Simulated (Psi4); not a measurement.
**CH3BeF: single-point calculation**

System: CH3BeF.
Method: B2PLYP/aug-cc-pVDZ, RKS (Psi4 1.11).

A bond length was changed on purpose from its optimised value.

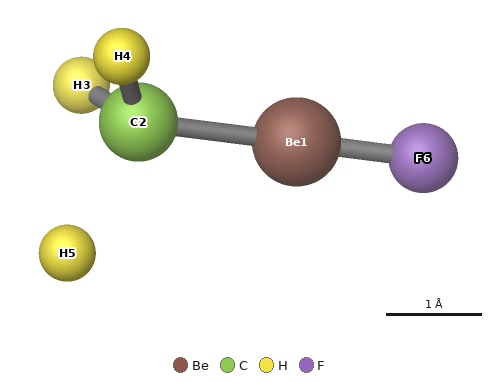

Figure 1. The input geometry (ball-and-stick view, seen at a tilt; atoms are numbered from 1 in the order of the input). Sticks mark near contacts. Bond lengths as drawn: Be–C 1.72 Å, Be–F 1.38 Å and C–H 1.09 Å.

## The input (ch3bef.inp)
```
memory 1600 mb

molecule system {
  0 1
  Be
  C 1 1.720553
  H 2 1.087546 1 114.19801
  H 2 1.088726 3 104.70058 1 125.07344
  H 2 1.6333 3 104.73873 4 109.87996
  F 1 1.376798 4 154.8592 2 -178.81674
  symmetry c1
}

set {
  basis                aug-cc-pVDZ
  puream               true
  e_convergence        1e-09
  d_convergence        1e-08
  scf_type             pk
  dft_radial_points    99
  dft_spherical_points 590
  num_frozen_docc      2
}

E, wfn = energy('b2plyp', return_wfn=True)
```

Launch command:
```bash
psi4 ch3bef.inp ch3bef.out -n 1
```

## What the program printed
```
Psi4 1.11 release

   => Loading Basis Set <=

    Name: AUG-CC-PVDZ
    Role: ORBITAL
    Keyword: BASIS

         ---------------------------------------------------------
                                   SCF
                              RKS Reference
                        1 Threads,   1525 MiB Core
         ---------------------------------------------------------

  ==> Geometry <==

    Molecular point group: c1
    Full point group: C1

    Geometry (in Angstrom), charge = 0, multiplicity = 1:

       Center              X                  Y                   Z               Mass
    ------------   -----------------  -----------------  -----------------  -----------------
         BE          -0.009431744129    -0.012615652167    -0.028973299718     9.012183065000
         C           -0.009431744129    -0.012615652167     1.691579700282    12.000000000000
         H           -0.009431744129    -1.004603719333     2.137355402532     1.007825032230
         H           -0.871294981650     0.487429995186     2.130294201352     1.007825032230
         H            1.283729039565     0.738195793584     2.348608048563     1.007825032230
         F           -0.010946935057     0.002228125080    -1.405690445423    18.998403162730

  Running in c1 symmetry.

  Rotational constants: A =      3.99511  B =      0.19126  C =      0.18864 [cm^-1]
  Rotational constants: A = 119770.46468  B =   5733.93614  C =   5655.23851 [MHz]
  Nuclear repulsion =   45.317925541270505

  Charge       = 0
  Multiplicity = 1
  Electrons    = 22
  Nalpha       = 11
  Nbeta        = 11

  ==> Algorithm <==

  SCF Algorithm Type is PK.
  DIIS enabled.
  MOM disabled.
  Fractional occupation disabled.
  Guess Type is SAD.
  Energy threshold   = 1.00e-09
  Density threshold  = 1.00e-08
  Integral threshold = 1.00e-12

  ==> Primary Basis <==

  Basis Set: AUG-CC-PVDZ
    Blend: AUG-CC-PVDZ
    Number of shells: 42
    Number of basis functions: 96
    Number of Cartesian functions: 102
    Spherical Harmonics?: true
    Max angular momentum: 2

  ==> DFT Potential <==

   => LibXC <=

    Version 7.1.2

   => Composite Functional: B2PLYP <=

    B2PLYP Double Hybrid Exchange-Correlation Functional

    Deriv               =              1
    GGA                 =           TRUE
    Meta                =          FALSE

    Exchange Hybrid     =           TRUE
    MP2 Hybrid          =           TRUE

   => Exchange Functionals <=

    0.4700     XC_GGA_X_B88

   => Exact (HF) Exchange <=

    0.5300               HF

   => Correlation Functionals <=

    0.7300     XC_GGA_C_LYP

   => MP2 Correlation <=

    0.2700       MP2

   => LibXC Density Thresholds  <==

    XC_GGA_C_LYP:  1.00E-14
    XC_GGA_X_B88:  1.00E-15

   => Molecular Quadrature <=

    Radial Scheme          =       TREUTLER
    Pruning Scheme         =           NONE
    Nuclear Scheme         =       TREUTLER

    Blocking Scheme        =         OCTREE
    BS radius alpha        =              1
    Pruning alpha          =              1
    Radial Points          =             99
    Spherical Points       =            590
    Total Points           =         339161
    Total Blocks           =           2519
    Max Points             =            256
    Max Functions          =             96
    Weights Tolerance      =       1.00E-15

  ==> Integral Setup <==

  Using in-core PK algorithm.
   Calculation information:
      Number of atoms:                   6
      Number of AO shells:              42
      Number of primitives:             99
      Number of atomic orbitals:       102
      Number of basis functions:        96

      Integral cutoff                 1.00e-12
      Number of threads:                 1

  Performing in-core PK
  Using 21682992 doubles for integral storage.
  We computed 403883 shell quartets total.
  Whereas there are 408156 unique shell quartets.

  ==> DiskJK: Disk-Based J/K Matrices <==

    J tasked:                  Yes
    K tasked:                  Yes
    wK tasked:                  No
    Memory [MiB]:              648
    Schwarz Cutoff:          1E-12

  Cached 50.0% of DFT collocation blocks in 0.429 [GiB].

  Minimum eigenvalue in the overlap matrix is 3.4893107178E-04.
  Reciprocal condition number of the overlap matrix is 3.8711163595E-05.
    Using symmetric orthogonalization.

  ==> Pre-Iterations <==

  SCF Guess: Superposition of Atomic Densities via on-the-fly atomic UHF (no occupation information).

   -------------------------
    Irrep   Nso     Nmo
   -------------------------
     A         96      96
   -------------------------
    Total      96      96
   -------------------------

  ==> Iterations <==

                        Total Energy        Delta E     RMS |[F,P]|

   @RKS iter SAD:  -153.13874774940615   -1.53139e+02   0.00000e+00
   @RKS iter   1:  -153.93217322233789   -7.93425e-01   8.41831e-03 ADIIS/DIIS
   @RKS iter   2:  -153.90740032723551    2.47729e-02   8.68478e-03 ADIIS/DIIS
   @RKS iter   3:  -154.26687383703859   -3.59474e-01   5.20980e-04 ADIIS/DIIS
   @RKS iter   4:  -154.26742787909441   -5.54042e-04   3.80343e-04 ADIIS/DIIS
   @RKS iter   5:  -154.26798129459064   -5.53415e-04   5.22995e-05 DIIS
   @RKS iter   6:  -154.26799987797128   -1.85834e-05   6.87941e-06 DIIS
   @RKS iter   7:  -154.26800033301151   -4.55040e-07   1.21862e-06 DIIS
   @RKS iter   8:  -154.26800034912310   -1.61116e-08   1.96868e-07 DIIS
   @RKS iter   9:  -154.26800034971473   -5.91626e-10   4.08080e-08 DIIS
   @RKS iter  10:  -154.26800034973488   -2.01510e-11   1.19283e-08 DIIS
   @RKS iter  11:  -154.26800034973655   -1.67688e-12   1.33333e-09 DIIS
  Energy and wave function converged.

  ==> Post-Iterations <==

   Electrons on quadrature grid:
      Ntotal   =   21.9999977764 ; deviation = -2.224e-06

    Orbital Energies [Eh]
    ---------------------

    Doubly Occupied:

       1A    -25.350972     2A    -10.641898     3A     -4.317156
       4A     -1.329244     5A     -0.763604     6A     -0.561189
       7A     -0.509947     8A     -0.509444     9A     -0.463173
      10A     -0.403049    11A     -0.357709

    Virtual:

      12A     -0.011632    13A      0.015374    14A      0.016666
      15A      0.017656    16A      0.030028    17A      0.057493
      18A      0.057674    19A      0.066476    20A      0.069060
      21A      0.080761    22A      0.108004    23A      0.116744
      24A      0.121832    25A      0.131414    26A      0.177587
      27A      0.178066    28A      0.197014    29A      0.217512
      30A      0.225963    31A      0.242094    32A      0.265151
      33A      0.278377    34A      0.297176    35A      0.301368
      36A      0.329539    37A      0.339154    38A      0.342805
      39A      0.343603    40A      0.371158    41A      0.375010
      42A      0.409400    43A      0.419674    44A      0.451099
      45A      0.495379    46A      0.519646    47A      0.520820
      48A      0.526166    49A      0.548283    50A      0.586897
      51A      0.598027    52A      0.627256    53A      0.673398
      54A      0.685286    55A      0.744783    56A      0.748990
      57A      0.765966    58A      0.836104    59A      0.882658
      60A      0.909583    61A      0.929681    62A      0.943487
      63A      0.973934    64A      1.260593    65A      1.289256
      66A      1.344934    67A      1.367901    68A      1.386627
      69A      1.452618    70A      1.478726    71A      1.481216
      72A      1.519121    73A      1.565300    74A      1.599657
      75A      1.618982    76A      1.728893    77A      1.811253
      78A      1.831584    79A      1.894893    80A      1.948668
      81A      2.018986    82A      2.055042    83A      2.084737
      84A      2.168048    85A      2.230349    86A      2.258271
      87A      2.370130    88A      2.445097    89A      2.676217
      90A      2.724177    91A      3.841105    92A      4.649427
      93A      4.649981    94A      4.838439    95A      4.862752
      96A      4.866296

    Final Occupation by Irrep:
              A
    DOCC [    11 ]
    NA   [    11 ]
    NB   [    11 ]

  @RKS Final Energy:  -154.26800034973655

   => Energetics <=

    Nuclear Repulsion Energy =             45.3179255412705047
    One-Electron Energy =                -301.9337502049632462
    Two-Electron Energy =                 111.8320972476487611
    DFT Exchange-Correlation Energy =      -9.4842729336925657
    Empirical Dispersion Energy =           0.0000000000000000
    VV10 Nonlocal Energy =                  0.0000000000000000
    Total Energy =                       -154.2680003497365533

Computation Completed

Properties will be evaluated at   0.000000,   0.000000,   0.000000 [a0]

Properties computed using the SCF density matrix

 Multipole Moments:

 ------------------------------------------------------------------------------------
     Multipole            Electronic (a.u.)      Nuclear  (a.u.)        Total (a.u.)
 ------------------------------------------------------------------------------------

 L = 1.  Multiply by 2.5417464519 to convert [e a0] to [Debye]
 Dipole X            :         -0.6018145            0.3971495           -0.2046651
 Dipole Y            :         -0.3489525            0.2171648           -0.1317877
 Dipole Z            :         -7.1567826            7.5563130            0.3995304
 Magnitude           :                                                    0.4678465

 ------------------------------------------------------------------------------------

	total time  =         19 seconds =       0.32 minutes

   => Loading Basis Set <=

    Name: (AUG-CC-PVDZ AUX)
    Role: RIFIT
    Keyword: DF_BASIS_MP2

	 --------------------------------------------------------
	                          DF-MP2
	      2nd-Order Density-Fitted Moller-Plesset Theory
	              RMP2 Wavefunction,   1 Threads

	 --------------------------------------------------------

   => Auxiliary Basis Set <=

  Basis Set: (AUG-CC-PVDZ AUX)
    Blend: AUG-CC-PVDZ-RI + DEF2-QZVPP-RI
    Number of shells: 98
    Number of basis functions: 314
    Number of Cartesian functions: 377
    Spherical Harmonics?: true
    Max angular momentum: 4

	 --------------------------------------------------------
	                 NBF =    96, NAUX =   314
	 --------------------------------------------------------
	   CLASS    FOCC     OCC    AOCC    AVIR     VIR    FVIR
	   PAIRS       2      11       9      85      85       0
	 --------------------------------------------------------

	-----------------------------------------------------------
	 ==================> DF-MP2 Energies <====================
	-----------------------------------------------------------
	 Reference Energy          =    -154.2680003497365533 [Eh]
	 Singles Energy            =      -0.0000000000000000 [Eh]
	 Same-Spin Energy          =      -0.1220569554116176 [Eh]
	 Opposite-Spin Energy      =      -0.3795974864434801 [Eh]
	 Correlation Energy        =      -0.5016544418550978 [Eh]
	 Total Energy              =    -154.7696547915916483 [Eh]
	-----------------------------------------------------------
	 ================> DF-SCS-MP2 Energies <==================
	-----------------------------------------------------------
	 SCS Same-Spin Scale       =       0.3333333333333333 [-]
	 SCS Opposite-Spin Scale   =       1.2000000000000000 [-]
	 SCS Same-Spin Energy      =      -0.0406856518038725 [Eh]
	 SCS Opposite-Spin Energy  =      -0.4555169837321761 [Eh]
	 SCS Correlation Energy    =      -0.4962026355360487 [Eh]
	 SCS Total Energy          =    -154.7642029852725898 [Eh]
	-----------------------------------------------------------

    B2PLYP Energy Summary
    ---------------------
    DFT Reference Energy                  =  -154.2680003497365533
    Scaled MP2 Correlation                =    -0.1354466993008764
    @Final double-hybrid DFT total energy =  -154.4034470490374247

	total time  =          0 seconds =       0.00 minutes

    Psi4 run time: 0:00:19.02
```

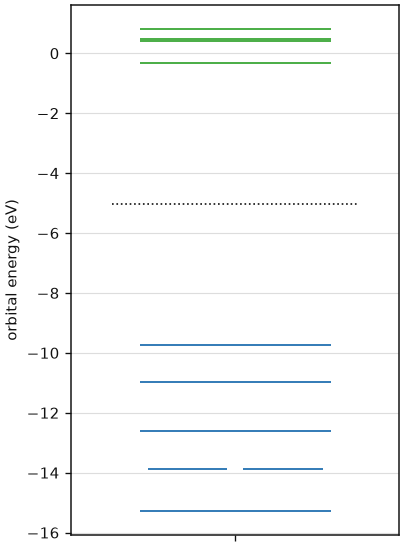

Figure 2. Orbital energies near the frontier; the dotted line parts filled from empty levels, and levels within 0.02 eV of each other stand side by side. Highest filled −9.73 eV, lowest empty −0.32 eV, 9.41 eV apart.

## Key numbers

```csv
quantity,value
outcome,converged
total energy,−154.403447 hartree
SCF energy,−154.268000 hartree
basis functions,96
HOMO,−9.73 eV
LUMO,−0.32 eV
hardware,"1 thread of Intel Xeon @ 2.50GHz (Skylake/Cascade Lake), 64 GiB of memory available, shared host"
wall time,21 s
peak memory,0.86 GiB
```
